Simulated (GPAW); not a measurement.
# B chain with a Cu atom on top of one atom: one junction, four ways to compute it

The conductance of a B chain with a Cu atom on top of one atom at zero bias, for electrons of each energy, on one geometry (GPAW), by PBE and DZP basis; PBE and SZP basis; PBE and SZ basis; LDA and DZP basis. SZ, SZP and DZP are atomic-orbital bases of growing size. The atoms stand where they were built, without relaxation. Both spins are treated alike.

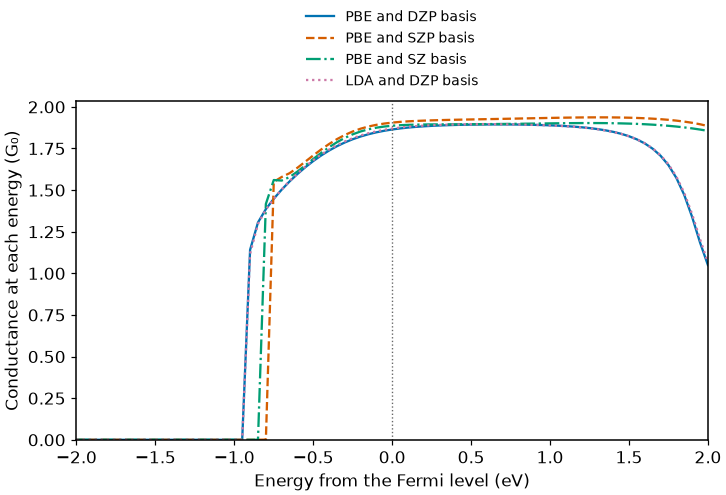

| run | conductance at the Fermi level (G₀ = 2e²/h) |
| --- | --- |
| PBE and DZP basis | 1.86 |
| PBE and SZP basis | 1.91 |
| PBE and SZ basis | 1.89 |
| LDA and DZP basis | 1.87 |

At the Fermi level the conductances lie within 3 % of each other. The largest difference from the first one anywhere in the window is 1.4 G₀.

Measured cost of this study's runs, whether or not they are used above (GPAW, transmission, CuB13, 14 atoms, k-mesh 1×1×4, transverse mesh 1×1), all on 2 threads of AMD EPYC 9R45 (Zen 5), shared host:

| level | basis | wall time |
| --- | --- | --- |
| PBE, LCAO | dzp | 29 s |
| PBE, LCAO | szp(dzp) | 22 s |
| PBE, LCAO | sz(dzp) | 12 s |
| LDA, LCAO | dzp | 22 s |
